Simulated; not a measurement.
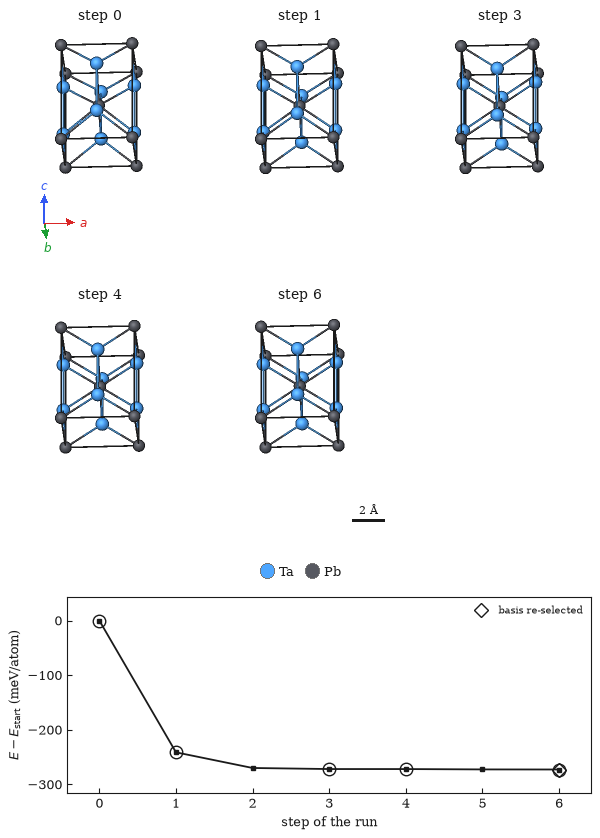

Frames of a relaxation of solid Ta₂Pb (built on the tetragonal zirconia_137 type) (coarse preliminary run), marked on the history of the run. A ball-and-stick model of the cell of the calculation, seen from a free direction.

Case: tetragonal zirconia type (P4_2/nmc, No. 137).

These are results of DFT PBE, scalar-relativistic, plane waves, PAW, not measurements.

Input
```yaml
crystal:
  lattice:
    - [4.5673317766, 0.0, 0.0]
    - [0.0, 4.5673317766, 0.0]
    - [0.0, 0.0, 6.5751999687]
  atoms:
    - { symbol: Ta, position: [0.0, 0.5, 0.203] }
    - { symbol: Ta, position: [0.0, 0.5, 0.703] }
    - { symbol: Ta, position: [0.5, 0.0, 0.297] }
    - { symbol: Ta, position: [0.5, 0.0, 0.797] }
    - { symbol: Pb, position: [0.0, 0.0, 0.0] }
    - { symbol: Pb, position: [0.5, 0.5, 0.5] }
basis:
  ecutwfc: 420
kpoints:
  mp_grid: { grid: [4, 4, 4] }
hamiltonian:
  xc: pbe
scf:
  occupations: { method: gaussian, width: 0.1 }
  lower_state_search: "off"
output:
  forces: true
  stress: true
  eigenvalues: true
relax:
  adjacent_minimum: "off"
  f_tol: 0.04
  max_steps: 70
  cell: { stress_tol: 0.4 }
```

Launched with:
```bash
dft run input.yaml --threads 1 --pin off --max-ram 2560MiB --backend cpu --events-out ev --progress --plain --runs-dir out
```

Q: Describe the path.

A: The largest moves relative to the cell, 0.30 Å, are those of Ta1, Ta2, Ta3 and Ta4. Ta3 goes along −c. Pb stays in place. Cell: a = b 4.567 → 4.683 Å (+2.5 %), c 6.575 → 6.386 Å (−2.9 %). Volume +2.1 %. Among the contacts that change: Ta1–Pb5 2.645 → 2.834 Å, Ta1–Pb6 3.005 → 2.834 Å, Ta1–Ta2 3.288 → 3.193 Å, Ta1–Ta3 3.288 → 3.312 Å. Among the angles between lasting bonds that change: Pb5–Ta3–Pb5 98.9° → 111.4°, Pb6–Ta3–Pb6 119.4° → 111.4°, Ta4–Ta3–Pb5 130.5° → 124.3°. The space group (tolerance 0.01 Å) goes from P4_2/nmc (No. 137) to I4/mmm (No. 139). Over 5 accepted moves (6 points after the start) the energy falls by 273 meV per atom. The largest force component goes from 2.7 to 0.0003 eV/Å. Pressure: 5.20 GPa at the start and 0.01 GPa at the end. At 1 point the geometry stayed and the basis and grid were re-selected for the new cell (energy shift of 0.2 meV per atom at most each time). Cost: 51 s on 1 thread of Arm Neoverse V2, on a shared host, peak memory 0.43 GiB. From step 0 to 1: Ta atoms move most (0.19 Å), volume +2.1 %, energy −241 meV per atom. From step 1 to 3: Ta atoms move most (0.11 Å), energy −30.6 meV per atom. From step 3 to 4: energy 0.0 meV per atom. From step 4 to 6: energy −0.8 meV per atom.
